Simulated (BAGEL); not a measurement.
# OH− (hydroxide): levels of theory compared

We compute a comparison of 3 runs (HF/STO-3G, MRCI(8,5)/6-31G*, NEVPT2(8,5)/aug-cc-pVTZ) of OH− (hydroxide). 

The results are computed with BAGEL 1.2.2.

## Step 1: Starting point

OH−: 2 atoms, total charge -1, spin state singlet. As SMILES, `[OH-]`. The O1–H2 distance was set to 1.445 Å, away from the relaxed value.

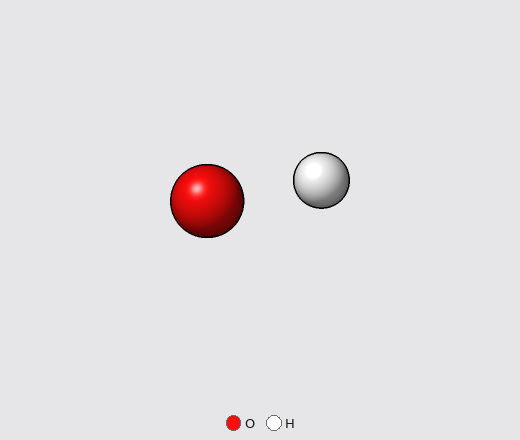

The structure, seen from a chosen angle (oxygen red, hydrogen white).

## Step 2: The energy at HF/STO-3G (density fitting with qzvpp-jkfit) (run 1)

calc.json

```json
{ "bagel" : [

{
  "title" : "molecule",
  "basis" : "sto-3g",
  "df_basis" : "qzvpp-jkfit",
  "angstrom" : true,
  "geometry" : [
    { "atom" : "O", "xyz" : [       0.823580,      -0.263594,       0.424990 ] },
    { "atom" : "H", "xyz" : [      -0.411800,       0.131800,      -0.212500 ] }
  ]
},

{
  "title" : "hf",
  "charge" : -1
},

{
  "title" : "print",
  "file" : "orbitals.molden",
  "orbitals" : true
}

]}
```

Launch:

```bash
$ BAGEL_NUM_THREADS=1 BAGEL calc.json > calc.out
```

What it wrote:

```text
* using 1 threads per process

  ===============================================================
  ===============================================================

  *** Geometry ***

  { "atom" : "O", "xyz" : [      1.556341,     -0.498120,      0.803115 ] },
  { "atom" : "H", "xyz" : [     -0.778189,      0.249066,     -0.401567 ] },

  Number of auxiliary basis functions:       95

  Since a DF basis is specified, we compute 2- and 3-index integrals:
    o Being stored without compression. Storage requirement is 0.000 GB

  Number of basis functions:        6
  Number of electrons      :        9

    * METHOD: MOLECULE                             0.02

  *** RHF ***

  === Nuclear Repulsion ===
     2.9290916036

      * DIIS with orbital gradients will be used.

  === RHF iteration (sto-3g) ===
      0        -73.74394566          0.14484512           0.00
      1        -74.01416516          0.01295417           0.00
      2        -74.01654434          0.00158153           0.00
      3        -74.01658128          0.00021089           0.00
      4        -74.01658167          0.00000825           0.00
      5        -74.01658167          0.00000012           0.00
      6        -74.01658167          0.00000000           0.00
    * SCF iteration converged.

    * Permanent dipole moment:
           (   -0.650911,     0.208330,    -0.335888) a.u.

    * METHOD: HF                                   0.02

    * METHOD: PRINT                                0.00

  ===============================================================
```

Wall time 0.16 s (1 thread of Arm Neoverse V1, shared host).

## Step 3: A single-point energy at MRCI(8,5)/6-31G(d) (density fitting with qzvpp-jkfit, spherical functions) (run 2)

input.json

```json
{ "bagel" : [

{
  "title" : "molecule",
  "basis" : "6-31gs.json",
  "df_basis" : "qzvpp-jkfit",
  "angstrom" : true,
  "geometry" : [
    { "atom" : "O", "xyz" : [       0.823580,      -0.263594,       0.424990 ] },
    { "atom" : "H", "xyz" : [      -0.411800,       0.131800,      -0.212500 ] }
  ]
},

{
  "title" : "hf",
  "charge" : -1
},

{
  "title" : "casscf",
  "nstate" : 1,
  "nact" : 5,
  "nclosed" : 1,
  "charge" : -1,
  "maxiter" : 200,
  "natocc" : true
},

{
  "title" : "print",
  "file" : "orbitals.molden",
  "orbitals" : true
},

{
  "title" : "smith",
  "method" : "mrci",
  "ncore" : 1
}

]}
```

The basis set 6-31G* is read from a file made from the Basis Set Exchange's data (not shown).

Launch:

```bash
$ BAGEL_NUM_THREADS=1 BAGEL input.json > input.out
```

What it wrote:

```text
* using 1 threads per process

  ===============================================================
  ===============================================================

  *** Geometry ***

  { "atom" : "O", "xyz" : [      1.556341,     -0.498120,      0.803115 ] },
  { "atom" : "H", "xyz" : [     -0.778189,      0.249066,     -0.401567 ] },

  Number of auxiliary basis functions:       95

  Since a DF basis is specified, we compute 2- and 3-index integrals:
    o Being stored without compression. Storage requirement is 0.000 GB

  Number of basis functions:       16
  Number of electrons      :        9

    * METHOD: MOLECULE                             0.01

  *** RHF ***

  === Nuclear Repulsion ===
     2.9290916036

      * DIIS with orbital gradients will be used.

  === RHF iteration (6-31gs.json) ===
      0        -74.86042120          0.11738342           0.00
      1        -75.03722986          0.08227809           0.00
      2        -75.24799710          0.00845814           0.00
[... 8 lines of this table left out ...]
     11        -75.25183904          0.00000000           0.00
    * SCF iteration converged.

    * Permanent dipole moment:
           (   -0.184412,     0.059023,    -0.095162) a.u.

    * METHOD: HF                                   0.03

  ---------------------------
      CASSCF calculation
  ---------------------------

    * nstate   :      1
    * nclosed  :      1
    * nact     :      5
    * nvirt    :     10
  === CASSCF iteration (6-31gs.json) ===

    * Using the second-order algorithm

      0  0       -75.28710390     1.49e-02      0.00

      1  0       -75.30186292     6.00e-03      0.00
[... 21 lines of this table left out ...]
     12  0       -75.30226472     3.92e-09      0.00

    * Second-order optimization converged. *

     guess   0:   closed 1111.                open .....

  === FCI iteration ===

      0  0       -75.24890541     4.29e-02      0.00
      1  0       -75.30022187     7.08e-03      0.00
      2  0       -75.30216333     2.18e-03      0.00
      3  0       -75.30226218     3.20e-04      0.00
      4  0       -75.30226471     2.42e-05      0.00
      5  0       -75.30226472     3.22e-06      0.00
      6  0 *     -75.30226472     7.57e-15      0.00

     * ci vector, state   0, <S^2> = 0.0000
       2222.    -0.9667794479
       222.2     0.2512105315

    * METHOD: CASSCF                               0.06

    * METHOD: PRINT                                0.00

  === SMITH program ===

    * freezing 1 orbital
    * XMS rotation is only appropriate for CASPT2, and will not be used with mrci

    * Approximate memory requirement for SMITH calulation per MPI process:
      o Storage requirement for T-amplitude, lambda, and residual is 0.00 GB
      o Storage requirement for MO integrals is 0.00 GB
    * Calculating and saving rdm4

    * Zeroth order energy : state  0       -1.9841699388

      ---- iteration ----

        0   0   -75.45345288     0.03671193      0.25
        1   0   -75.45679677     0.00825636      0.25
        2   0   -75.45700481     0.00165365      0.26
[... 5 lines of this table left out ...]
        8   0   -75.45701388     0.00000026      0.25

      -------------------

        0   0   -75.46359180     0.00000000      0.00

    * METHOD: SMITH                                2.32

  ===============================================================
```

It took 2.5 s on 1 thread of Arm Neoverse V1, shared host.

## Step 4: A single-point energy at NEVPT2(8,5)/aug-cc-pVTZ (density fitting with qzvpp-jkfit) (run 3)

input.json

```json
{ "bagel": [

{
  "title": "molecule",
  "basis": "aug-cc-pvtz.json",
  "df_basis": "qzvpp-jkfit",
  "angstrom": true,
  "geometry": [
    { "atom": "O", "xyz": [       0.823580,      -0.263594,       0.424990 ] },
    { "atom": "H", "xyz": [      -0.411800,       0.131800,      -0.212500 ] }
  ]
},

{ "title": "hf", "charge": -1 },

{ "title": "nevpt2", "nstate": 1, "nact": 5, "nclosed": 1, "charge": -1, "maxiter": 200, "natocc": true, "ncore": 1 }

]}
```

The basis set aug-cc-pVTZ is read from a file made from the Basis Set Exchange's data (not shown).

Launch:

```bash
$ BAGEL_NUM_THREADS=1 BAGEL input.json > input.out
```

What it wrote:

```text
* using 1 threads per process

  ===============================================================
  ===============================================================

  *** Geometry ***

  { "atom" : "O", "xyz" : [      1.556341,     -0.498120,      0.803115 ] },
  { "atom" : "H", "xyz" : [     -0.778189,      0.249066,     -0.401567 ] },

  Number of auxiliary basis functions:       95

  Since a DF basis is specified, we compute 2- and 3-index integrals:
    o Being stored without compression. Storage requirement is 0.004 GB

  Number of basis functions:       69
  Number of electrons      :        9

    * METHOD: MOLECULE                             0.02

  *** RHF ***

  === Nuclear Repulsion ===
     2.9290916036

      * DIIS with orbital gradients will be used.

  === RHF iteration (aug-cc-pvtz.json) ===
      0        -74.84909592          0.04834513           0.00
      1        -72.85408176          0.10647540           0.00
      2        -75.28089029          0.01423076           0.00
      3        -75.30741122          0.00726758           0.00
      4        -75.31788105          0.00089912           0.00
      5        -75.31840109          0.00034997           0.00
      6        -75.31846944          0.00005737           0.00
      7        -75.31847165          0.00000981           0.00
      8        -75.31847167          0.00000172           0.00
      9        -75.31847168          0.00000056           0.00
     10        -75.31847168          0.00000015           0.00
     11        -75.31847168          0.00000004           0.00
     12        -75.31847168          0.00000002           0.00
     13        -75.31847168          0.00000001           0.00
    * SCF iteration converged.

    * Permanent dipole moment:
           (   -0.019699,     0.006305,    -0.010165) a.u.

    * METHOD: HF                                   0.07

    * freezing 1 orbital
  ---------------------------
      CASSCF calculation
  ---------------------------

    * nstate   :      1
    * nclosed  :      1
    * nact     :      5
    * nvirt    :     63
  === CASSCF iteration (aug-cc-pvtz.json) ===

    * Using the second-order algorithm

      0  0       -75.31854953     8.24e-05      0.00

      1  0       -75.31962676     7.98e-04      0.02

      2  0       -75.35873649     7.33e-03      0.02

      3  0       -75.37177647     1.99e-03      0.02

      4  0       -75.37207872     5.71e-04      0.02

      5  0       -75.37209429     1.94e-04      0.02

      6  0       -75.37209605     7.28e-05      0.02

      7  0       -75.37209631     2.80e-05      0.02

      8  0       -75.37209634     1.08e-05      0.02

      9  0       -75.37209635     4.20e-06      0.02

     10  0       -75.37209635     1.63e-06      0.02

     11  0       -75.37209635     6.34e-07      0.03

     12  0       -75.37209635     2.46e-07      0.02

     13  0       -75.37209635     9.57e-08      0.02

     14  0       -75.37209635     3.72e-08      0.02

     15  0       -75.37209635     1.45e-08      0.02

     16  0       -75.37209635     5.60e-09      0.02

    * Second-order optimization converged. *

     guess   0:   closed 1111.                open .....

  === FCI iteration ===

      0  0       -75.31512726     4.33e-02      0.00
      1  0       -75.37099051     6.22e-03      0.00
      2  0       -75.37206116     1.06e-03      0.00
      3  0       -75.37209390     3.40e-04      0.00
      4  0       -75.37209634     2.51e-05      0.00
      5  0       -75.37209635     3.80e-06      0.00
      6  0 *     -75.37209635     7.31e-15      0.00

     * ci vector, state   0, <S^2> = 0.0000
       2222.    -0.9635057491
       222.2     0.2648141816

  === DF-NEVPT2 calculation ===

    * 3-index integral transformation done
    * assembly done

      NEVPT2 correlation energy:   -0.2196538080      0.02

          (+0)      0.0000000000
          (+0)'     0.0000000000
          (+1)      0.0000000000
          (+1)'     0.0000000000
          (+2)      0.0000000000
          (-1)      0.0000000000
          (-1)'    -0.0489910748
          (-2)     -0.1706627332

      NEVPT2 total energy:        -75.5917501579

    * METHOD: NEVPT2                               0.43

  ===============================================================
```

Wall time 0.64 s (1 thread of Arm Neoverse V1, shared host).

## Step 5: Overview of the runs

```csv
run,level,iteration cap,active rule,energy (Eh),wall time
1,HF/STO-3G (density fitting with qzvpp-jkfit),–,–,-74.016582,0.16 s
2,"MRCI(8,5)/6-31G* (density fitting with qzvpp-jkfit, spherical functions)",200,valence,-75.457014,2.5 s
3,"NEVPT2(8,5)/aug-cc-pVTZ (density fitting with qzvpp-jkfit)",200,valence,-75.591750,0.64 s
```

## Step 6: Summary of results

| quantity | value |
| --- | --- |
| run 3: total energy | -75.59175 Eh |

What this shows: In run 1 the HOMO lies above zero, so the outermost electron may be held by the basis alone. In run 1 the basis is minimal, so the values are rough. All runs together took 3.3 s, the longest 2.5 s.
